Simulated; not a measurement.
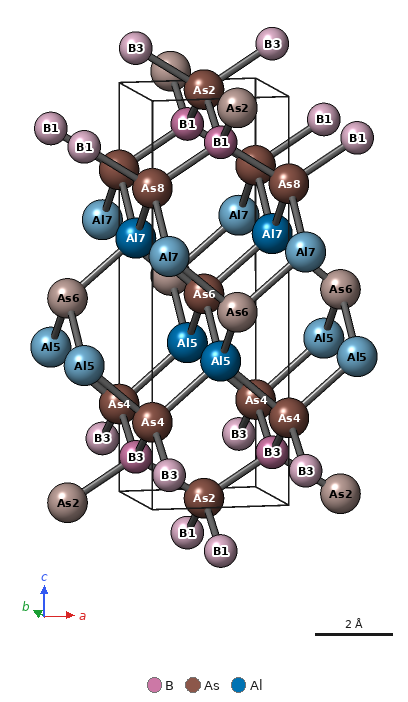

Figure 1. The input geometry (ball-and-stick view of the cell of the calculation, seen slightly off an axis; neighbours outside the cell are drawn fainter; atoms are numbered from 1 in the order of the input). Near neighbours in the crystal (not all of them lie inside the picture): B has 4 As at 2.16 Å; As has 4 B at 2.16 Å; As has 2 Al at 2.40 Å and 2 B at 2.16 Å; Al has 4 As at 2.38 to 2.40 Å; As has 4 Al at 2.38 Å.

**Run report: AlBAs2, single-point calculation (part 1 of 2)**

The run: single-point calculation of AlBAs2 (P-4m2, 8 atoms in the cell). Method and program: DFT, PBE with spin-orbit coupling, plane waves, PAW.

The structure was built on a prototype by a generator; it need not be a known phase. The geometry comes from this level: r2SCAN. Figures and captions count atoms from 1; the log counts them from 0 in places.

**Input file**
```yaml
crystal:
  lattice:
    - [3.6634151059, 0.0, 0.0]
    - [0.0, 3.6634151059, 0.0]
    - [0.0, 0.0, 10.7545722386]
  atoms:
    - { symbol: B, position: [0.5, 0.0, 0.8932845166] }
    - { symbol: As, position: [0.5, 0.5, 0.0] }
    - { symbol: B, position: [0.0, 0.5, 0.1067154834] }
    - { symbol: As, position: [0.0, 0.0, 0.213506015] }
    - { symbol: Al, position: [0.5, 0.0, 0.3580924271] }
    - { symbol: As, position: [0.5, 0.5, 0.5] }
    - { symbol: Al, position: [0.0, 0.5, 0.6419075729] }
    - { symbol: As, position: [0.0, 0.0, 0.786493985] }
kpoints:
  mp_grid: { grid: [8, 8, 4] }
  band_path:
    path:
      - [0.0, 0.0, 0.0]
      - [0.0, 0.5, 0.0]
      - [0.5, 0.5, 0.0]
      - [0.0, 0.0, 0.5]
      - [0.0, 0.5, 0.5]
      - [0.5, 0.5, 0.5]
    npoints: 1
hamiltonian:
  xc: pbe
scf:
  occupations: { method: fermi_dirac, width: 0.02 }
  n_extra_bands: 12
magnetization:
  noncollinear: true
  spin_orbit: true
output:
  forces: true
  stress: true
  eigenvalues: true
  write_density: true
  write_potential: true
  elf: true
  volumetric_format: npy
```

Run on 4 threads of Intel Xeon @ 2.50GHz (Skylake/Cascade Lake), 189 GiB of memory available, shared host.

Command:
```bash
dft run input.yaml --threads 4 --pin off --max-ram 6451MiB --backend cpu --events-out ev --progress --plain --runs-dir out
```

**The program's output**
```
scf.n_extra_bands = 12 over 72 filled bands (N_el = 72.0): the run solves 84 bands
Engine: dft, x86_64-unknown-linux-gnu
Pseudopotentials: kind: paw_fr
Pseudopotential: B, paw_fr, valence charge 3, recommended cutoff 420 eV (normal), B.paw#standard-fr
Pseudopotential: As, paw_fr, valence charge 15, recommended cutoff 420 eV (normal), As.paw#standard-fr
Pseudopotential: Al, paw_fr, valence charge 3, recommended cutoff 420 eV (normal), Al.paw#standard-fr
Functional definition: PBE
  parameter kappa = 0.804
  parameter beta = 0.06672455060314922
  exchange = pbe_x(kappa = kappa, mu = beta*pi^2/3)
  correlation = pbe_c(beta = beta)
non-collinear run that drives no moment, with spin-orbit: no starting moment large enough to seed its density (crystal.atoms[].spin), no starting occupations that ask for one, no magnetisation constraint and no magnetic field, so the semilocal B_xc is pinned to zero
Crystal: 8 atoms, lattice volume = 144.333 Å³
Basis set: ecut = 420 eV, 2811 PW (Γ), exchange–correlation on 50×50×144 points (8 copies of the dense FFT grid, shifted against one another)
Bands: 84, of which v1, the nominal top of the filled ones, is band 72 counted from 1 (71 counted from 0)
Symmetry: 8 space group operations + 8 with time reversal
Magnetic group: BNS 115.284 (UNI 944), of the structure as read, at distance tolerance 5.2e-5 Å
k-points: 45 of 256 (time reversal used)
Projection manifold: j_resolved (fully-relativistic pseudo-atomic orbitals)
Non-local potential: B, projectors of the file, l = 0: 2, l = 1: 4, l = 2: 2
Non-local potential: As, projectors of the file, l = 0: 2, l = 1: 4, l = 2: 6, l = 3: 2
Non-local potential: Al, projectors of the file, l = 0: 2, l = 1: 4, l = 2: 2
PAW form: soft (Blöchl's): semilocal exchange-correlation on the pseudo side does not see the compensation charge
PAW one-centre angular grid: B, 110 points (default); XC on 64 Gauss nodes
PAW one-centre angular grid: As, 590 points (default); XC on 64 Gauss nodes
PAW one-centre angular grid: Al, 110 points (default); XC on 64 Gauss nodes
Initial density: superposition of atomic densities (chi_scale 0.1, normalization cell, long waves kept (reshape's long-wave potential 0.50 eV rms))
Initial wavefunctions: pseudopotential atomic-orbital guess
Functional: x = pbe(κ = 0.804, μ = 0.2195149727645171), c = pbe(β = 0.06672455060314922)
SCF iter   1: F=—  HF=-20813.720765 eV  |F-HF|=—  |Δ(HF+E_count)|=         —  Δρ=4.84e-2  dr2=5.52e0  dr2_m=0.00e0 (ungated)  ethr=3.10e-3  |M|=0.00e0 ∫|m|=0.00e0 μB  |m|>n=0.0e0 m-floor=0.0e0 τ_xc=0.0e0  β_m=0.30  ⟨swp⟩=7.1  Hψ=17704  notcnv=0
preconditioner: auto → Resta (q_TF=auto, 2.430 Å⁻¹)  ε∞=5.1  [insulator: Δε(μ)=0.221 eV  Ē_g=8.663 eV  σ=0.020 eV  W_gap=0.99  n_scr=32 (ndim 8)  ℏωp=17.5 eV  f_vac=0.000  D(μ)=0.00/eV (n_scr^D=0)  ε∞_Penn≈5.1]
spin=Noncollinear: Resta preconditioning applied to the charge; magnetization (m_x, m_y, m_z) channels mix plain (no charge-response kernel on spin).
SCF iter   2: F=—  HF=-20813.015479 eV  |F-HF|=—  |Δ(HF+E_count)|=   7.05e-1  Δρ=3.48e-2  dr2=2.54e0  dr2_m=0.00e0 (ungated)  ethr=3.10e-3  |M|=0.00e0 ∫|m|=0.00e0 μB  |m|>n=0.0e0 m-floor=0.0e0 τ_xc=0.0e0  β_m=0.62  ⟨swp⟩=2.4  Hψ=4880  notcnv=0  defer=268
SCF iter   3: F=—  HF=-20812.442753 eV  |F-HF|=—  |Δ(HF+E_count)|=   5.73e-1  Δρ=7.26e-3  dr2=9.46e-2  dr2_m=0.00e0 (ungated)  ethr=3.10e-3  |M|=0.00e0 ∫|m|=0.00e0 μB  |m|>n=0.0e0 m-floor=0.0e0 τ_xc=0.0e0  β_m=0.68  ⟨swp⟩=3.2  Hψ=5455  notcnv=0  defer=268
SCF iter   4: F=—  HF=-20812.435926 eV  |F-HF|=—  |Δ(HF+E_count)|=   6.83e-3  Δρ=2.42e-3  dr2=1.12e-2  dr2_m=0.00e0 (ungated)  ethr=1.31e-4  |M|=0.00e0 ∫|m|=0.00e0 μB  |m|>n=0.0e0 m-floor=0.0e0 τ_xc=0.0e0  β_m=0.67  ⟨swp⟩=2.6  Hψ=7925  notcnv=0  defer=270
SCF iter   5: F=—  HF=-20812.438108 eV  |F-HF|=—  |Δ(HF+E_count)|=   2.18e-3  Δρ=9.59e-4  dr2=1.39e-3  dr2_m=0.00e0 (ungated)  ethr=1.55e-5  |M|=0.00e0 ∫|m|=0.00e0 μB  |m|>n=0.0e0 m-floor=0.0e0 τ_xc=0.0e0  β_m=0.83  ⟨swp⟩=2.0  Hψ=7022  notcnv=0  defer=270
SCF iter   6: F=—  HF=-20812.439947 eV  |F-HF|=—  |Δ(HF+E_count)|=   1.84e-3  Δρ=2.84e-4  dr2=1.90e-4  dr2_m=0.00e0 (ungated)  ethr=1.94e-6  |M|=0.00e0 ∫|m|=0.00e0 μB  |m|>n=0.0e0 m-floor=0.0e0 τ_xc=0.0e0  β_m=0.79  ⟨swp⟩=2.0  Hψ=5220  notcnv=0  defer=270
SCF iter   7: F=—  HF=-20812.439992 eV  |F-HF|=—  |Δ(HF+E_count)|=   4.47e-5  Δρ=9.53e-5  dr2=1.14e-5  dr2_m=0.00e0 (ungated)  ethr=2.65e-7  |M|=0.00e0 ∫|m|=0.00e0 μB  |m|>n=0.0e0 m-floor=0.0e0 τ_xc=0.0e0  β_m=0.90  ⟨swp⟩=2.0  Hψ=4878  notcnv=0  defer=270
SCF iter   8: F=—  HF=-20812.439962 eV  |F-HF|=—  |Δ(HF+E_count)|=   2.99e-5  Δρ=1.74e-5  dr2=4.92e-7  dr2_m=0.00e0 (ungated)  ethr=1.58e-8  |M|=0.00e0 ∫|m|=0.00e0 μB  |m|>n=0.0e0 m-floor=0.0e0 τ_xc=0.0e0  β_m=0.95  ⟨swp⟩=2.0  Hψ=5976  notcnv=0  defer=270
SCF iter   9: F=—  HF=-20812.439963 eV  |F-HF|=—  |Δ(HF+E_count)|=   5.22e-7  Δρ=7.02e-6  dr2=1.20e-7  dr2_m=0.00e0 (ungated)  ethr=1.39e-10  |M|=0.00e0 ∫|m|=0.00e0 μB  |m|>n=0.0e0 m-floor=0.0e0 τ_xc=0.0e0  β_m=0.78  ⟨swp⟩=16.8  Hψ=33030  notcnv=0
SCF iter  10: F=-20812.439962 eV  HF=-20812.439962 eV  |F-HF|=1.35e-8  |Δ(HF+E_count)|=   1.02e-7  Δρ=2.86e-6  dr2=1.45e-8  dr2_m=0.00e0 (ungated)  ethr=1.39e-10  |M|=0.00e0 ∫|m|=0.00e0 μB  |m|>n=0.0e0 m-floor=0.0e0 τ_xc=0.0e0  ⟨swp⟩=7.7  Hψ=24927  notcnv=0
SCF 1 converged in 10 iterations: F = -20812.439962 eV  dr2 = 1.45e-8
  greatest PAW one-centre occupation: 0.999 electrons in one spin orbital (limit 2), on the As atom at site 1 (counted from 0), in its partial waves of l = 2
```

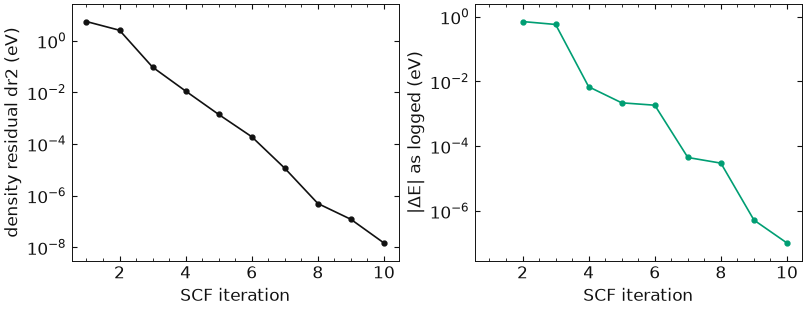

Figure 2. Convergence of the self-consistent field: density residual dr2 and size of the energy change against the SCF iteration. The residual falls at every step.

```
NSCF: frozen V_eff on 6 k-points
SCF converged after 10 iterations
Magnetization: |M| = 0.0000 μB,  M = (+0.0000, +0.0000, +0.0000) μB
Absolute magnetization: 0.0000 μB (∫|m|)
  site 0: m = (+0.0000, +0.0000, +0.0000) μB, |m| = 0.0000 μB  (R = 0.89 Å)
  site 1: m = (+0.0000, +0.0000, +0.0000) μB, |m| = 0.0000 μB  (R = 0.89 Å)
  site 2: m = (+0.0000, +0.0000, +0.0000) μB, |m| = 0.0000 μB  (R = 0.89 Å)
  site 3: m = (+0.0000, +0.0000, +0.0000) μB, |m| = 0.0000 μB  (R = 0.89 Å)
  site 4: m = (+0.0000, +0.0000, +0.0000) μB, |m| = 0.0000 μB  (R = 0.98 Å)
  site 5: m = (+0.0000, +0.0000, +0.0000) μB, |m| = 0.0000 μB  (R = 0.98 Å)
  site 6: m = (+0.0000, +0.0000, +0.0000) μB, |m| = 0.0000 μB  (R = 0.98 Å)
  site 7: m = (+0.0000, +0.0000, +0.0000) μB, |m| = 0.0000 μB  (R = 0.89 Å)
Free energy (F): -20812.439962 eV
Harris-Foulkes:  -20812.439962 eV  (|F-HF|=1.35e-8)
Internal energy: -20812.439962 eV  (E = F + TS)
E sigma→0 (E₀):  -20812.439962 eV
Entropy (-TS):   -0.000000 eV (-0.000 meV/atom)
Fermi energy:    9.037543 eV
--- Per-component energies (eV) ---
  E_band       = -978.884269
  E_kinetic    = 552.570471
  E_local      = -8119.959014  (includes V_loc(G=0)·N_el)
  E_nonlocal   = -2633.900146
  E_hartree    = 4381.953303
  E_xc         = -459.437153
  E_vxc        = -449.999553  (∫ρ·V_xc dr)
  E_paw        = -8438.032121  (= ΣΔE_a)
  E_vpaw       = 908.497389  (= ΣTr[D̂ρ^β])
  E_aug_tail   = 0.000018  (compensation charges beyond the density's cutoff)
  E_ewald      = -6095.635320
  E_smearing   = -0.000000  (= −TS)
  E_closure    = 0.000000  (closes the sum)
  Σ components = -20812.439962   (vs F -20812.439962, Δ=0.00e0)
--- Forces (eV/Å), atoms counted from 1 ---
  atom   1  B     -0.00000000     0.00000000    -0.01225375
  atom   2  As     0.00000000     0.00000000     0.00000000
  atom   3  B     -0.00000000     0.00000000     0.01225375
  atom   4  As     0.00000000     0.00000000    -0.14286552
  atom   5  Al    -0.00000000     0.00000000    -0.00489516
  atom   6  As     0.00000000     0.00000000     0.00000000
  atom   7  Al    -0.00000000     0.00000000     0.00489516
  atom   8  As     0.00000000     0.00000000     0.14286552
  max |Σ_I F_I| component: 2.78e-17 eV/Å
--- Stress (GPa, compression-positive) ---
        1.708833       0.000000      -0.000000
        0.000000       1.708833       0.000000
       -0.000000       0.000000       2.199404
  P = ⅓ Tr σ = 1.8724 GPa (18.724 kbar)
--- Band table (eV; the first three rows and the last of 45) ---
  k-point 0: bands = ["-27.6359", "-27.6359", "-27.6218", "-27.6218", "-27.1552", "-27.1552", "-27.1552", "-27.1552", "-27.1192", "-27.1192", "-27.1192", "-27.1192", "-26.9088", "-26.9088", "-26.9067", "-26.9067", "-26.8905", "-26.8905", "-26.7452", "-26.7452", "-26.7206", "-26.7206", "-26.4368", "-26.4368", "-26.4368", "-26.4368", "-26.4040", "-26.4040", "-26.4040", "-26.4040", "-26.3903", "-26.3903", "-26.3902", "-26.3902", "-26.0185", "-26.0185", "-26.0144", "-26.0144", "-25.9869", "-25.9869", "-5.3837", "-5.3837", "-4.0554", "-4.0554", "-3.7838", "-3.7838", "-2.1444", "-2.1444", "1.3992", "1.3992", "4.3592", "4.3592", "4.5132", "4.5132", "4.7182", "4.7182", "4.8334", "4.8334", "6.1989", "6.1989", "6.2952", "6.2952", "7.0757", "7.0757", "7.2161", "7.2161", "8.2182", "8.2182", "8.6627", "8.6627", "8.7989", "8.7989", "9.2849", "9.2849", "9.5572", "9.5572", "10.2888", "10.2888", "10.5501", "10.5501", "11.1606", "11.1606", "11.9652", "11.9652"]
```

Time and hardware: the run behind this (8 atoms in its input) took 2.2 min of wall time on 4 threads of Intel Xeon at 2.5 GHz (Skylake/Cascade Lake). The machine was shared, and the program was a development build.
